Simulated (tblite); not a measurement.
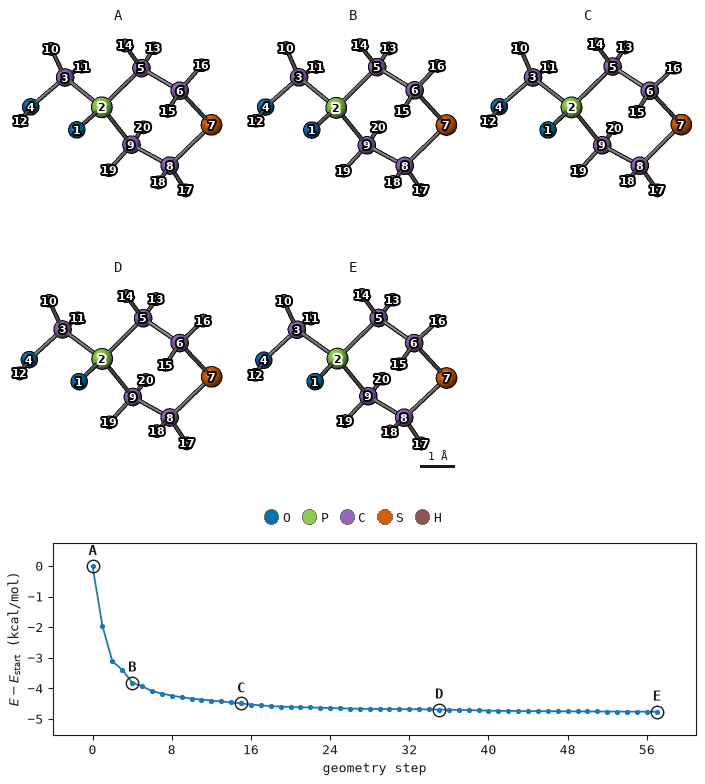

Frames of a relaxation of C5H11O2PS, marked on the history of the run. A ball-and-stick model, seen at a tilt.

Computed with GFN2-xTB geometry optimisation, gas phase (tblite 0.8.0). 

What happens along the run?

Answer. The largest move after the best rigid fit is that of H11, 0.18 Å. Largest moves by element: H 0.18 Å, O 0.11 Å, C 0.10 Å, S 0.05 Å, P 0.04 Å. Among the contacts that change: P2–C5 1.778 → 1.841 Å, P2–C3 1.803 → 1.855 Å, O1–P2 1.508 → 1.470 Å, C3–O4 1.413 → 1.398 Å. Among the angles between lasting bonds that change: P2–C9–C8 111.3° → 107.4°, C5–C6–H16 109.0° → 111.7°, H19–C9–H20 106.6° → 109.2°. The energy falls by 4.76 kcal/mol in 57 geometry steps. From step 0 to 4: P and C atoms move most (0.04 Å), energy −3.81 kcal/mol. From step 4 to 15: H16 moves most (0.07 Å), energy −0.68 kcal/mol. From step 15 to 35: H atoms move most (0.06 Å), energy −0.20 kcal/mol. From step 35 to 57: H19 moves most (0.07 Å), energy −0.07 kcal/mol.

```csv
step,"E − E(0), kcal/mol"
0,0.00
1,-1.95
2,-3.11
3,-3.39
4,-3.81
5,-3.93
6,-4.09
7,-4.17
8,-4.23
9,-4.29
10,-4.33
12,-4.40
15,-4.49
17,-4.55
20,-4.60
22,-4.62
25,-4.65
27,-4.66
30,-4.67
32,-4.68
35,-4.69
37,-4.70
40,-4.73
42,-4.74
45,-4.74
47,-4.75
50,-4.75
52,-4.75
55,-4.76
57,-4.76
```
